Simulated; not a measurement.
# CaS (001) on Al(100): work function and capacitance, part 2 of 6

Aim: how a film of CaS (001) changes the work function of Al(100), and how thick it looks to a field.

Plane-wave DFT, PBEsol-D3(BJ), built-in PAW.

So far, work function, upper face (eV): step 2 (the bare metal) 4.37.

### Step 3. Film on the metal, relaxed, 10 atoms, units 1

System of this step: 1 unit of CaS (001) on Al(100). The cell holds 10 atoms: 8 Al, 1 Ca and 1 S. Its edges and angles: a = 4.023 Å, b = 4.023 Å, c = 26.480 Å, α = 90.0°, β = 90.0°, γ = 90.0°. Regions: metal, 8 atoms (8 Al); film, 2 atoms (1 Ca and 1 S). Vacuum lies along c.

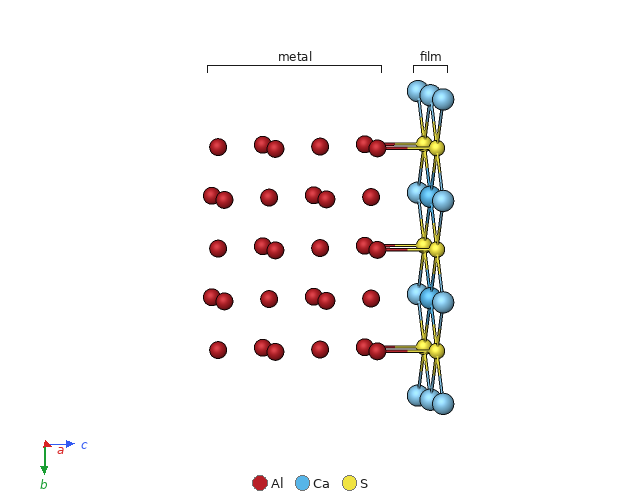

The cell of this step (aluminium red, calcium blue, sulfur yellow). 1×2×1 cells are drawn. Some periodic images of atoms are drawn too.

The structure is relaxed first, because levels and dipoles at a surface follow the positions of the outer atoms.

Contents of input.yaml:

```yaml
crystal:
  lattice:
    - [4.02343758, 0.0, 0.0]
    - [0.0, 4.02343758, 0.0]
    - [0.0, 0.0, 26.4800642129]
  atoms:
    - { symbol: Al, position: [0.0, 0.5, 0.3398783299] }
    - { symbol: Al, position: [0.5, 0.0, 0.3398783299] }
    - { symbol: Al, position: [0.0, 0.0, 0.4167545812] }
    - { symbol: Al, position: [0.5, 0.5, 0.4167545812] }
    - { symbol: Al, position: [0.0, 0.5, 0.4936308325] }
    - { symbol: Al, position: [0.5, 0.0, 0.4936308325] }
    - { symbol: Al, position: [0.0, 0.0, 0.5705070838] }
    - { symbol: Al, position: [0.5, 0.5, 0.5705070838] }
    - { symbol: Ca, position: [0.5, 0.5, 0.6601216701] }
    - { symbol: S, position: [0.0, 0.0, 0.6601216701] }
kpoints:
  mp_grid: { grid: [8, 8, 1] }
hamiltonian:
  xc: pbesol
  dispersion: d3bj
scf:
  occupations: { method: fermi_dirac, width: 0.1 }
  convergence: { dr2_threshold: 1.0e-09 }
efield:
  axis: 3
  dipole_correction: true
  ramp_position: 0.97
  ramp_width: 0.06
relax:
  f_tol: 0.005
  max_steps: 90
  constraints: [{ sites: [0, 1, 2, 3] }]
output:
  write_potential: true
  write_density: true
  volumetric_format: npy
```

Command:

```bash
> dft run input.yaml --threads 8 --pin off --max-ram 12288MiB --backend cpu --events-out ev --progress --plain --runs-dir out
```

Numbers of over 12 decimals in the logs are rounded to 6 here.

Output:

```text
[...]
Crystal: 10 atoms, lattice volume = 428.661 Å³
Basis set: ecut = 420 eV, 8401 PW (Γ), exchange–correlation on 54×54×360 points (8 copies of the dense FFT grid, shifted against one another)
Bands: 30, of which v1, the nominal top of the filled ones, is band 20 counted from 1 (19 counted from 0)
Symmetry: 8 space group operations
[...]
k-points: 15 of 64
[...]
SCF iter   1: F=—  HF=-6878.172331 eV  |F-HF|=—  |Δ(HF+E_count)|=         —  Δρ=3.98e-3  dr2=3.24e0  ethr=1.77e-3  p=0.109 e·Å  D=4.62e-2 V/Å  ΔV_dip=-1.22 eV  dr2_dipole=1.52e0  V_vac-E_F(+/−)=2.76/3.99 eV  ⟨swp⟩=13.9  Hψ=3455  notcnv=0
[...]
SCF iter   9: F=-6878.056878 eV  HF=-6878.056878 eV  |F-HF|=9.71e-10  |Δ(HF+E_count)|=   7.35e-9  Δρ=3.12e-7  dr2=9.29e-10  ethr=2.50e-12  p=0.165 e·Å  D=6.98e-2 V/Å  ΔV_dip=-1.85 eV  dr2_dipole=6.05e-12  V_vac-E_F(+/−)=2.51/4.36 eV  ⟨swp⟩=9.1  Hψ=2845  notcnv=0
SCF 1 converged in 9 iterations: F = -6878.056878 eV  dr2 = 9.29e-10
[...]
relax step   1: F+E_penalty+E_count = -6878.05687768 eV  Δ(F+E_penalty+E_count) = +0.000e0 eV  max|allowed force component| = 4.872e0 eV/Å  Δτ_max = 0.0000 Å  (9 SCF iters, accepted)
[...]
SCF iter   9: F=-6878.902643 eV  HF=-6878.902643 eV  |F-HF|=7.26e-10  |Δ(HF+E_count)|=   1.33e-8  Δρ=2.10e-7  dr2=3.05e-10  ethr=2.50e-12  p=0.187 e·Å  D=7.91e-2 V/Å  ΔV_dip=-2.09 eV  dr2_dipole=9.33e-12  V_vac-E_F(+/−)=2.28/4.38 eV  ⟨swp⟩=9.2  Hψ=2829  notcnv=0
SCF 2 converged in 9 iterations: F = -6878.902643 eV  dr2 = 3.05e-10
relax step   2: F+E_penalty+E_count = -6878.90264326 eV  Δ(F+E_penalty+E_count) = -8.458e-1 eV  max|allowed force component| = 1.558e0 eV/Å  Δτ_max = 0.1946 Å  (9 SCF iters, accepted)
[...]
SCF iter   9: F=-6879.142083 eV  HF=-6879.142083 eV  |F-HF|=1.17e-10  |Δ(HF+E_count)|=   3.53e-9  Δρ=1.41e-7  dr2=3.14e-10  ethr=2.50e-12  p=0.180 e·Å  D=7.59e-2 V/Å  ΔV_dip=-2.01 eV  dr2_dipole=1.20e-11  V_vac-E_F(+/−)=2.40/4.41 eV  ⟨swp⟩=8.7  Hψ=2658  notcnv=0
SCF 3 converged in 9 iterations: F = -6879.142083 eV  dr2 = 3.14e-10
relax step   3: F+E_penalty+E_count = -6879.14208323 eV  Δ(F+E_penalty+E_count) = -2.394e-1 eV  max|allowed force component| = 2.977e-1 eV/Å  Δτ_max = 0.1948 Å  (9 SCF iters, accepted)
[...]
relax step   4: F+E_penalty+E_count = -6879.17139847 eV  Δ(F+E_penalty+E_count) = -2.932e-2 eV  max|allowed force component| = 9.101e-2 eV/Å  Δτ_max = 0.2000 Å  (9 SCF iters, accepted)
[...]
relax step   5: F+E_penalty+E_count = -6879.17211157 eV  Δ(F+E_penalty+E_count) = -7.131e-4 eV  max|allowed force component| = 1.085e-2 eV/Å  Δτ_max = 0.0086 Å  (7 SCF iters, accepted)
SCF iter   1: F=—  HF=-6879.172001 eV  |F-HF|=—  |Δ(HF+E_count)|=         —  Δρ=5.19e-5  dr2=5.76e-5  ethr=4.24e-6  p=0.155 e·Å  D=6.55e-2 V/Å  ΔV_dip=-1.74 eV  dr2_dipole=3.35e-5  V_vac-E_F(+/−)=2.69/4.42 eV  ⟨swp⟩=2.1  Hψ=988  notcnv=0
[...]
SCF iter   6: F=-6879.172136 eV  HF=-6879.172136 eV  |F-HF|=5.73e-11  |Δ(HF+E_count)|=  8.79e-10  Δρ=8.33e-8  dr2=1.34e-10  ethr=2.50e-12  p=0.154 e·Å  D=6.51e-2 V/Å  ΔV_dip=-1.72 eV  dr2_dipole=1.84e-11  V_vac-E_F(+/−)=2.70/4.42 eV  ⟨swp⟩=8.0  Hψ=2524  notcnv=0
SCF 6 converged in 6 iterations: F = -6879.172136 eV  dr2 = 1.34e-10
relax step   6: F+E_penalty+E_count = -6879.17213643 eV  Δ(F+E_penalty+E_count) = -2.486e-5 eV  max|allowed force component| = 3.322e-3 eV/Å  Δτ_max = 0.0041 Å  (6 SCF iters, accepted)
NSCF: frozen V_eff on 15 k-points
[...]
SCF converged after 6 iterations
Free energy (F): -6879.172136 eV
[...]
Internal energy: -6879.050715 eV  (E = F + TS)
E sigma→0 (E₀):  -6879.111426 eV
Entropy (-TS):   -0.121421 eV (-12.142 meV/atom)
Fermi energy:    1.209773 eV
Dipole field:    D = 0.065147 V/Å  (p = 0.154328 e·Å, saw-weighted, corrected)
Work function:   Φ+ = 2.6955 eV   Φ− = 4.4206 eV
[...]
--- Forces (eV/Å), atoms counted from 1 ---
  atom   1  Al     0.00000000    -0.00000000     0.03911890
  atom   2  Al     0.00000000    -0.00000000     0.03911890
  atom   3  Al     0.00000000     0.00000000     0.08940834
  atom   4  Al    -0.00000000     0.00000000    -0.16748048
  atom   5  Al     0.00000000     0.00000000    -0.00017176
  atom   6  Al    -0.00000000     0.00000000    -0.00017176
  atom   7  Al     0.00000000    -0.00000000     0.00307541
  atom   8  Al    -0.00000000    -0.00000000    -0.00161674
  atom   9  Ca     0.00000000     0.00000000     0.00204166
  atom  10  S     -0.00000000    -0.00000000    -0.00332225
  max |Σ_I F_I| component: 2.27e-7 eV/Å
--- Band table (eV; the first three rows and the last of 15) ---
  k-point 0: bands = [... 16 lower, 0.1932, 0.1932, 0.2339, 1.5526, 1.6367, 1.9806, 1.9806, 2.1396, ... 6 higher]
  k-point 1: bands = [... 16 lower, 0.3176, 0.3552, 0.7234, 1.6473, 1.9844, 2.1038, 2.3846, 2.5390, ... 6 higher]
  k-point 2: bands = [... 16 lower, 0.0369, 0.6963, 0.7554, 1.7355, 2.1260, 2.4780, 2.8392, 3.1670, ... 6 higher]
  k-point 14: bands = [... 16 lower, -1.6167, -1.4373, -1.4373, -0.9034, 0.7363, 0.9514, 0.9514, 1.8983, ... 6 higher]
--- Relaxed structure (6 steps of the walk, 6 accepted, 0 SCFs on fresh bases) ---
  F+E_penalty+E_count = -6879.17213643 eV   max|allowed force component| = 3.322e-3 eV/Å
  atoms:
    - { symbol: Al, position: [0.0, 0.500000, 0.3398783299] }
    - { symbol: Al, position: [0.500000, 0.0, 0.3398783299] }
    - { symbol: Al, position: [0.0, 0.0, 0.416755] }
    - { symbol: Al, position: [0.500000, 0.500000, 0.416755] }
    - { symbol: Al, position: [-1.8355796074074275e-18, 0.500000, 0.492195] }
    - { symbol: Al, position: [0.500000, 0, 0.492195] }
    - { symbol: Al, position: [1.5009606403290717e-17, 0, 0.582245] }
    - { symbol: Al, position: [0.500000, 0.500000, 0.561209] }
    - { symbol: Ca, position: [0.500000, 0.500000, 0.672547] }
    - { symbol: S, position: [2.1947331486182318e-17, 0, 0.677285] }
```

The job ended after 25 s (8 threads of Arm Neoverse N1, shared host; peak memory 0.99 GiB; 3.1 min of CPU time).

Relaxation path:

```csv
step,energy less that of the first step (eV),largest force component (eV/Å)
1,0.0000,4.8716
2,-0.8458,1.5581
3,-1.0852,0.2977
4,-1.1145,0.0910
5,-1.1152,0.0108
6,-1.1153,0.0033
```

The run keeps the 8 symmetry operations that it works with, so distortions that break them were not tested.

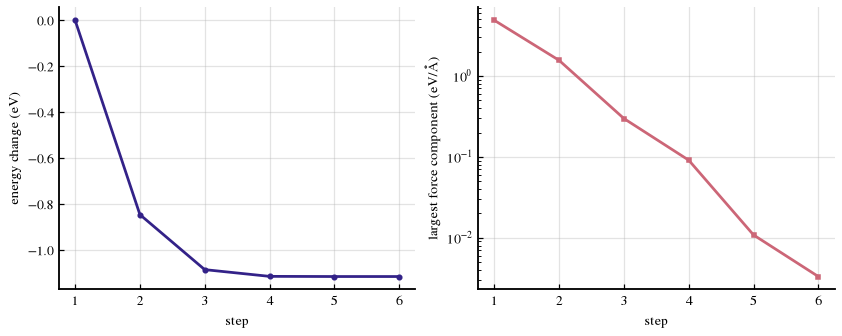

Energy and largest force along the relaxation.

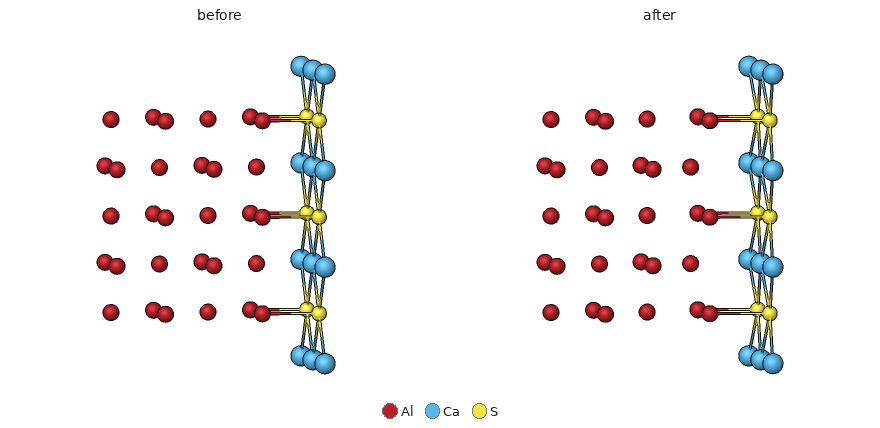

Before and after, at one scale.

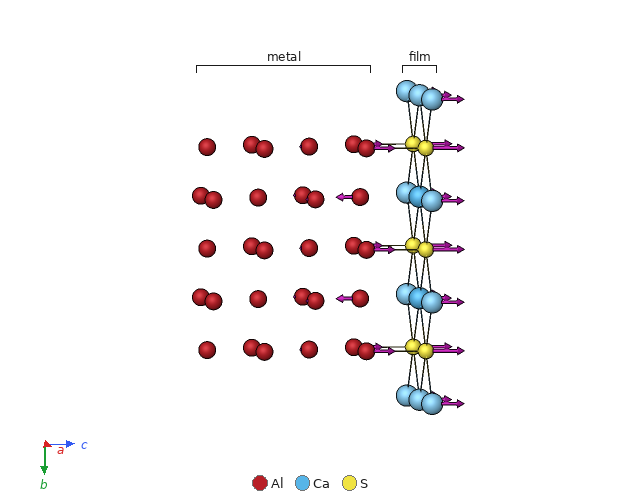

Displacements in the relaxation, exaggerated; the longest in the cell stands for 0.45 Å. 1×2×1 cells are drawn. Some periodic images of atoms are drawn too.

The atoms that moved most (Å):

```csv
atom,dx,dy,dz,length
S10,0.000,0.000,0.454,0.454
Ca9,0.000,0.000,0.329,0.329
Al7,0.000,0.000,0.311,0.311
Al8,0.000,0.000,-0.246,0.246
Al5,0.000,0.000,-0.038,0.038
Al6,0.000,0.000,-0.038,0.038
```

Numbers from this step:

- energy at zero smearing: -6879.1114 eV
- work function, upper face: 2.695 eV
- work function, lower face: 4.421 eV
- dipole along the normal: 0.1543 e·Å
- step between the vacuum levels: -1.725 eV

Running mean over 2.036 and then 2.845 Å of the planar mean; the ramp of the sawtooth is left out. Electron's electrostatic potential energy less the Fermi level against z:

```csv
z (Å),electron's electrostatic potential energy less the Fermi level (eV)
4,4.42
5,4.39
6,4.10
7,2.52
8,-0.342
9,-3.07
10,-4.41
11,-4.63
12,-4.67
13,-4.54
14,-4.25
15,-3.50
16,-3.48
17,-4.54
18,-4.57
19,-2.18
20,1.07
21,2.52
22,2.68
23,2.69
```

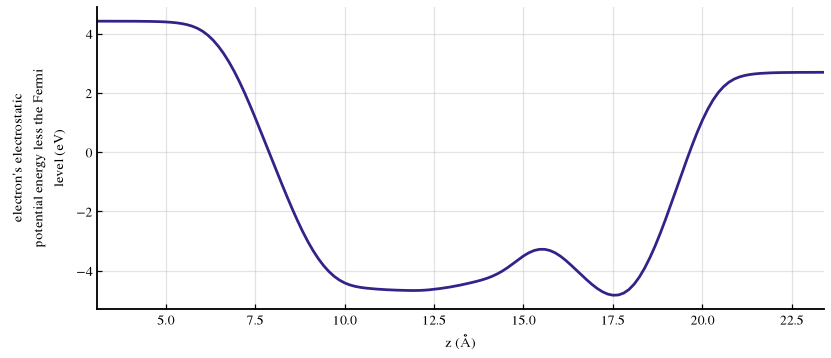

Electron's electrostatic potential energy less the Fermi level against z.

The relaxation took 6 steps and lowered the energy by 1.1 eV; the largest force on the free atoms ends at 0.0033 eV/Å.

The work function is now 2.70 eV, -1.67 eV from the bare metal.

### Step 4. Single point, 10 atoms, units 1, field 0.1 V/Å

A sawtooth potential applies the field, turning back in the middle of the vacuum. With the dipole correction the typed value is the field outside the slab. The induced dipole is small, so the SCF threshold is tight.

Contents of input.yaml:

```yaml
crystal:
  lattice:
    - [4.02343758, 0.0, 0.0]
    - [0.0, 4.02343758, 0.0]
    - [0.0, 0.0, 26.4800642129]
  atoms:
    - { symbol: Al, position: [0.0, 0.5, 0.3398783299] }
    - { symbol: Al, position: [0.5, 0.0, 0.3398783299] }
    - { symbol: Al, position: [0.0, 0.0, 0.4167545812] }
    - { symbol: Al, position: [0.5, 0.5, 0.4167545812] }
    - { symbol: Al, position: [0.0, 0.5, 0.4921953326] }
    - { symbol: Al, position: [0.5, 0.0, 0.4921953326] }
    - { symbol: Al, position: [0.0, 0.0, 0.5822452231] }
    - { symbol: Al, position: [0.5, 0.5, 0.5612085614] }
    - { symbol: Ca, position: [0.5, 0.5, 0.6725472225] }
    - { symbol: S, position: [0.0, 0.0, 0.6772854003] }
kpoints:
  mp_grid: { grid: [8, 8, 1] }
hamiltonian:
  xc: pbesol
  dispersion: d3bj
scf:
  occupations: { method: fermi_dirac, width: 0.1 }
  convergence: { dr2_threshold: 1.0e-10 }
efield:
  axis: 3
  dipole_correction: true
  ramp_position: 0.97
  ramp_width: 0.06
  amplitude: 0.1
output:
  write_potential: true
  write_density: true
  volumetric_format: npy
```

Output:

```text
[...]
Crystal: 10 atoms, lattice volume = 428.661 Å³
Basis set: ecut = 420 eV, 8401 PW (Γ)
Bands: 30, of which v1, the nominal top of the filled ones, is band 20 counted from 1 (19 counted from 0)
Symmetry: 8 space group operations
[...]
k-points: 15 of 64
[...]
SCF iter   1: F=—  HF=-6880.805289 eV  |F-HF|=—  |Δ(HF+E_count)|=         —  Δρ=1.87e-2  dr2=9.38e0  ethr=3.10e-3  p=0.108 e·Å  D=4.57e-2 V/Å  ΔV_dip=-1.21 eV  dr2_dipole=4.93e-2  V_vac-E_F(+/−)=7.18/5.97 eV  ⟨swp⟩=14.1  Hψ=3663  notcnv=0  defer=1
[...]
SCF iter  12: F=-6879.192927 eV  HF=-6879.192927 eV  |F-HF|=5.46e-12  |Δ(HF+E_count)|=  2.39e-10  Δρ=3.55e-8  dr2=1.07e-11  ethr=1.00e-12  p=0.261 e·Å  D=1.10e-1 V/Å  ΔV_dip=-2.92 eV  dr2_dipole=4.52e-13  V_vac-E_F(+/−)=3.27/3.77 eV  ⟨swp⟩=9.8  Hψ=1896  notcnv=0
SCF 1 converged in 12 iterations: F = -6879.192927 eV  dr2 = 1.07e-11
[...]
WARN: The output density's exchange-correlation potential varies sharply where the density is thin. Do not read a vacuum level from v_tot or v_xc, or from such a field of the output density. On a cell that repeats whose density bears no net charge and no dipole along the vacuum's axis use v_es (v_loc + v_h of the components); under efield.dipole_correction with no amplitude use v_es + v_field, which holds any externa [...]
SCF converged after 12 iterations
Free energy (F): -6879.192927 eV
[...]
Internal energy: -6879.071258 eV  (E = F + TS)
E sigma→0 (E₀):  -6879.132093 eV
Entropy (-TS):   -0.121669 eV (-12.167 meV/atom)
Fermi energy:    1.209689 eV
Dipole field:    D = 0.110234 V/Å  (p = 0.261137 e·Å, saw-weighted, corrected)
Work function:   not extracted (applied field tilts the vacuum); planar V_es + V_field profile in the machine report
[...]
--- Band table (eV; the first three rows and the last of 15) ---
  k-point 0: bands = [... 16 lower, 0.1938, 0.1938, 0.2344, 1.5566, 1.6369, 1.9819, 1.9819, 2.1518, ... 6 higher]
  k-point 1: bands = [... 16 lower, 0.3181, 0.3556, 0.7249, 1.6480, 1.9864, 2.1051, 2.3997, 2.5781, ... 6 higher]
  k-point 2: bands = [... 16 lower, 0.0377, 0.6967, 0.7559, 1.7386, 2.1268, 2.4793, 2.8807, 3.1895, ... 6 higher]
  k-point 14: bands = [... 16 lower, -1.6163, -1.4358, -1.4358, -0.8981, 0.7371, 0.9532, 0.9532, 1.8985, ... 6 higher]
```

Wall time 8.2 s (8 threads); peak memory 0.98 GiB.

Numbers from this step:

| Quantity | Value |
| --- | --- |
| energy at zero smearing | -6879.1321 eV |
| dipole along the normal | 0.2611 e·Å |

The dipole is 0.261 e·Å.

### Step 5. Single point, 10 atoms, units 1, field -0.1 V/Å

Edit input.yaml of step 4 so:

```diff
@@ -29,3 +29,3 @@
   ramp_width: 0.06
-  amplitude: 0.1
+  amplitude: -0.1
 output:
```

Output:

```text
[...]
Crystal: 10 atoms, lattice volume = 428.661 Å³
Basis set: ecut = 420 eV, 8401 PW (Γ)
Bands: 30, of which v1, the nominal top of the filled ones, is band 20 counted from 1 (19 counted from 0)
Symmetry: 8 space group operations
[...]
k-points: 15 of 64
[...]
SCF iter   1: F=—  HF=-6880.803313 eV  |F-HF|=—  |Δ(HF+E_count)|=         —  Δρ=1.88e-2  dr2=9.57e0  ethr=3.10e-3  p=-0.108 e·Å  D=-4.57e-2 V/Å  ΔV_dip=1.21 eV  dr2_dipole=3.68e-2  V_vac-E_F(+/−)=6.01/7.23 eV  ⟨swp⟩=14.1  Hψ=3565  notcnv=0
[...]
SCF iter  12: F=-6879.162076 eV  HF=-6879.162076 eV  |F-HF|=3.64e-12  |Δ(HF+E_count)|=  1.96e-10  Δρ=2.77e-8  dr2=6.26e-12  ethr=1.00e-12  p=0.047 e·Å  D=1.99e-2 V/Å  ΔV_dip=-0.53 eV  dr2_dipole=1.34e-15  V_vac-E_F(+/−)=2.06/5.02 eV  ⟨swp⟩=12.2  Hψ=2154  notcnv=0
SCF 1 converged in 12 iterations: F = -6879.162076 eV  dr2 = 6.26e-12
[...]
SCF converged after 12 iterations
Free energy (F): -6879.162076 eV
[...]
Internal energy: -6879.040908 eV  (E = F + TS)
E sigma→0 (E₀):  -6879.101492 eV
Entropy (-TS):   -0.121168 eV (-12.117 meV/atom)
Fermi energy:    1.207744 eV
Dipole field:    D = 0.019913 V/Å  (p = 0.047172 e·Å, saw-weighted, corrected)
Work function:   not extracted (applied field tilts the vacuum); planar V_es + V_field profile in the machine report
[...]
--- Band table (eV; the first three rows and the last of 15) ---
  k-point 0: bands = [... 16 lower, 0.1904, 0.1904, 0.2313, 1.5465, 1.6343, 1.9772, 1.9772, 2.1260, ... 6 higher]
  k-point 1: bands = [... 16 lower, 0.3149, 0.3527, 0.7197, 1.6444, 1.9803, 2.1004, 2.3660, 2.4828, ... 6 higher]
  k-point 2: bands = [... 16 lower, 0.0340, 0.6937, 0.7527, 1.7297, 2.1230, 2.4747, 2.7840, 3.1401, ... 6 higher]
  k-point 14: bands = [... 16 lower, -1.6192, -1.4408, -1.4408, -0.9105, 0.7334, 0.9476, 0.9476, 1.8961, ... 6 higher]
```

Run time: 8.5 s. Hardware: 8 threads; peak memory 0.97 GiB; 65 s of CPU time.

This step gave:

```
energy at zero smearing : -6879.1015 eV
dipole along the normal : 0.04717 e·Å
```

The dipole is 0.0472 e·Å.

[end of part 2 of 6]

[Logs are printed without paths, hosts, clocks, repeated set-up lines and the standing remarks that a program may print on its own settings, such as how far it seeks lower states.]

[Hosts, paths, dates, database ids (printed as entryN), source tags and the programs' standing remarks are cut or masked in the printed files.]

[Maps of the electrostatic potential energy from the program leave out the sawtooth potential of an applied field or a dipole correction, so their vacuum need not be flat; planar profiles and work functions include it.]
